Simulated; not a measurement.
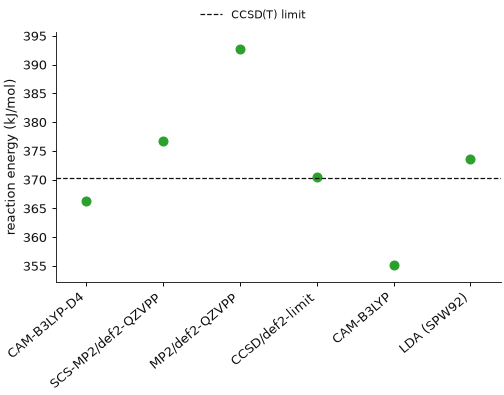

Electronic reaction energy of CH₄BrClOSi (C[Si](O)(Cl)Br) → SiBrCl (Cl[Si]Br) [singlet] + CH₄O (CO) (SMILES in brackets) at several levels (functionals in def2-TZVPP unless a basis is named), isolated molecules at PBE0-D4 triple-zeta geometries, minima by their frequencies, no zero-point or thermal terms. The line is frozen-core CCSD(T) at the basis limit (MP2 extrapolated from triple and quadruple zeta, plus CCSD(T) less MP2 in a smaller set). No dispersion term is added to CAM-B3LYP. The distance of SCS-MP2/def2-QZVPP and MP2/def2-QZVPP to the limit includes basis error. The limit lies 6.9 kJ/mol from CCSD(T)/def2-TZVPP, so the line itself is uncertain by a part of that.

**What do zero-point energy and temperature add?**

Zero-point change −1.9 kJ/mol; at 298.15 K and 1 bar the CCSD(T) limit plus thermal terms gives an enthalpy of reaction of 370.0 and a free energy of 319.6 kJ/mol (harmonic PBE0-D4 modes, ideal gas).

**Give the values.**

```csv
level,kJ/mol,less CCSD(T) limit
CAM-B3LYP-D4,366.3,−4.0
SCS-MP2/def2-QZVPP,376.8,6.5
MP2/def2-QZVPP,392.7,22.5
CCSD/def2-limit,370.5,0.2
CAM-B3LYP,355.2,−15.1
LDA (SPW92),373.6,3.3
CCSD(T) limit,370.3,0.0
```

Known limits of this run: no scalar relativity up to krypton; outer-core shells are correlated without core-valence functions, which makes the correlated values less sure.
